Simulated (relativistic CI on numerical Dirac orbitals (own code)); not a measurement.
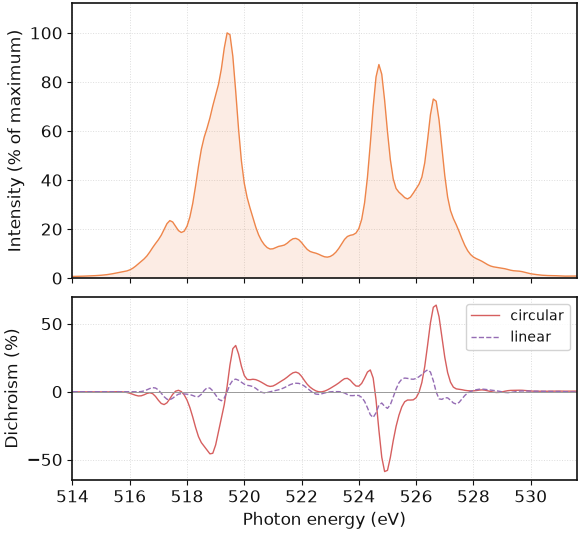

Computed core-level spectrum (absorption) of an ion of charge +3 in a field of Td symmetry with 10Dq = −13,350 cm⁻¹. Multiplet model: relativistic Dirac–Coulomb–Breit theory, one configuration a step, Slater integrals scaled by 0.8, 80 K, Voigt broadening (Lorentzian 0.4 eV, Gaussian 0.3 eV full widths), computed with a radial Dirac CI code. Dichroism is for the ground state at zero temperature, magnetised by an exchange field of 10 meV on Sz (linear: z less the mean of x and y).

Identify the element and the shell or line.

Answer. L₂,₃ X-ray absorption of V³⁺ (vanadium, Z = 23), initial configuration [Ar] 3d². The main maxima lie at 517.4 eV (23), 519.4 eV (100), 521.8 eV (16), 524.7 eV (87) and 526.6 eV (73), heights in % of the largest; the centroid is at 522.4 eV. The ground state has S = 1.00. The circular dichroism (Δm = −1 less Δm = +1) is largest at 526.7 eV, 64 % of the isotropic maximum. The magnetised ground state has ⟨Lz⟩ = 0.06 and ⟨Sz⟩ = −1.00.

Note: free-ion energies, so absolute edge positions are off by a few eV from solids.
